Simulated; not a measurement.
**BCuFHO$_{2}$S: density, localisation and related maps**

Input

```
basis:
  gaussian: {orbitals: def2-TZVPD}
crystal:
  periodic: [false, false, false]
  atoms:
    - symbol: B
      position_ang: [2.320996, -1.393421, 0.533847]
    - symbol: Cu
      position_ang: [-0.079084, -0.323097, -0.213063]
    - symbol: F
      position_ang: [1.937625, -0.130751, 0.021279]
    - symbol: O
      position_ang: [3.645099, -1.544504, 0.787657]
    - symbol: O
      position_ang: [1.440616, -2.369263, 0.752781]
    - symbol: S
      position_ang: [-0.329163, -2.237140, 0.438738]
    - symbol: H
      position_ang: [4.158677, -0.752183, 0.579538]
hamiltonian: {xc: pbe0}
output: {forces: true, orbitals: {seedname: orbitals}}
```

Launched as:

```sh
dft run input.yaml --threads 2 --pin off --max-ram 4350MiB --events-out events.jsonl --progress --plain --runs-dir runs
```

Geometry: B3LYP/6-31G*.

All numbers below come from an electronic-structure code, isolated molecule in a Gaussian basis; Kohn-Sham density functional theory, functional PBE0.

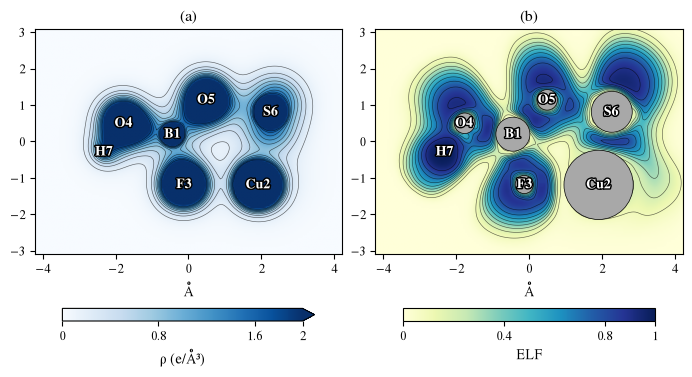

Figure 1. (a) electron density; (b) ELF on the molecular plane. Grey discs cover the atomic cores in the ELF map.

What do the fields say about this system?

The section cuts through B, Cu, F, O, S and H sites.
B–O (1.33 Å): the density is about 2.3 e/Å³ at the midpoint; the ELF peaks at about 0.85 between the atoms, as expected for a polar covalent bond.
B–F (1.42 Å): the density is about 1.7 e/Å³ at the midpoint; the ELF peaks at about 0.85 between the atoms: a polar covalent bond.
S–O (1.80 Å): the density is about 1 e/Å³ at the midpoint; the ELF peaks at about 0.80 between the atoms, as expected for a shared but strongly polarised pair.
Cu–S (2.04 Å): ρ at the midpoint is about 0.85 e/Å³; the ELF peaks at about 0.80 in the valence shell of S, 0.8 Å from its nucleus, and is about 0.50 at the midpoint.
Cu–F (2.04 Å): ρ is about 0.41 e/Å³ halfway; the ELF peaks at about 0.85 in the valence shell of F, 0.6 Å from its nucleus, and is about 0.10 at the midpoint.
The ELF also peaks beside O4 and O5, away from the bonds: lone-pair regions.

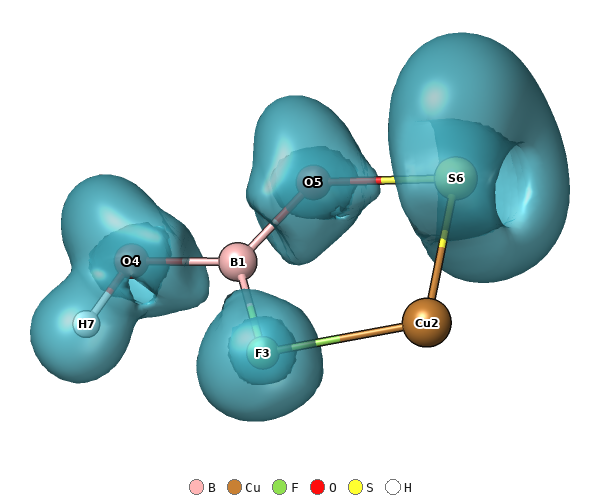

Figure 2. Isosurface of the ELF at 0.75 (cyan), seen at a tilt. Only the valence region is drawn (cores and ρ < 0.01 e/Å³ removed).

Identify the bonds, lone pairs and shells in this picture.

The ELF exceeds this value in one region on F in which the atom's valence shell and bonds are merged, one region on O in which the atom's valence shell and bonds are merged, one region wrapped around S (its valence shell) and one joined region spread over several atoms (H, O), in which their bonds and any lone pairs are merged.

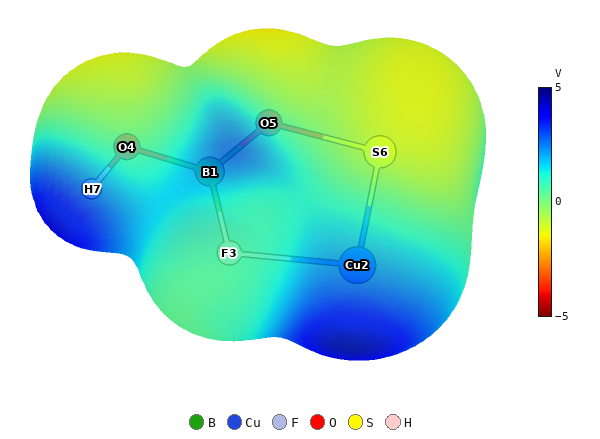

Figure 3. The molecular electrostatic potential painted on the density surface at 0.004 e/bohr³, seen at a tilt; the colour scale runs from red (negative) to blue (positive).

Describe the electrostatic potential map.

The most negative region (about −1.6 V, or −37 kcal/mol for a unit charge) lies over O5, the most positive (about +4.4 V, or +101 kcal/mol for a unit charge) over Cu2. O5 is a likely acceptor of a hydrogen bond.

The run behind this (7 atoms in its input) needed 12 s of wall time on 2 threads of Arm Neoverse V2. The host was shared, and the program was a development build.
